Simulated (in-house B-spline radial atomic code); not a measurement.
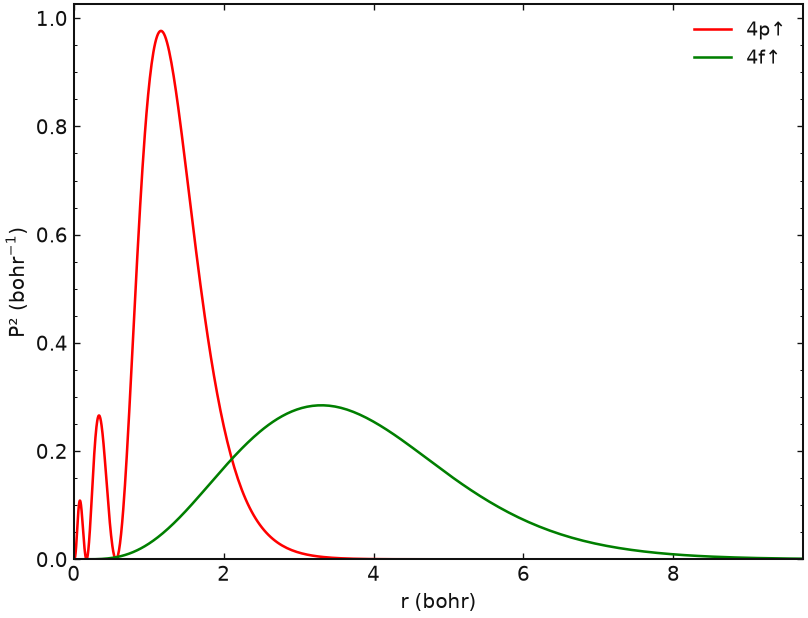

The zirconium ion Zr³⁺ in the configuration [Kr] 4f1 (high spin). Computed with an in-house B-spline radial code: scalar-relativistic (spin-free one-electron X2C) LDA (Slater, VWN5), spin-polarised, spherical fractional occupations, Fermi nucleus, basis-set limit. Radial functions and radii carry no picture-change correction.

```
Z = 40
electrons = 37.0
configuration = [Kr] 4f1
hamiltonian = x2c
method = lda,vwn
spin_polarised = True
nucleus = fermi
rms_radius = 4.2694
mass_number = 90
atomic_mass = 89.904698755
speed_of_light = 137.035999084
```

Launched within a batch that task.json describes:
```bash
python run_scf.py task.json out
```

The plot shows the radial probability densities P² of 4p up and 4f up.

Read the plot.

Answer. 4p up: outer maximum at 1.16 bohr, ⟨r⟩ = 1.32 bohr, 2 nodes, eigenvalue −64.9 eV; 4f up: outer maximum at 3.30 bohr, ⟨r⟩ = 3.74 bohr, 0 nodes, eigenvalue −12.5 eV.

The calculation behind this took 0.27 s of wall time on one thread (processor not recorded).
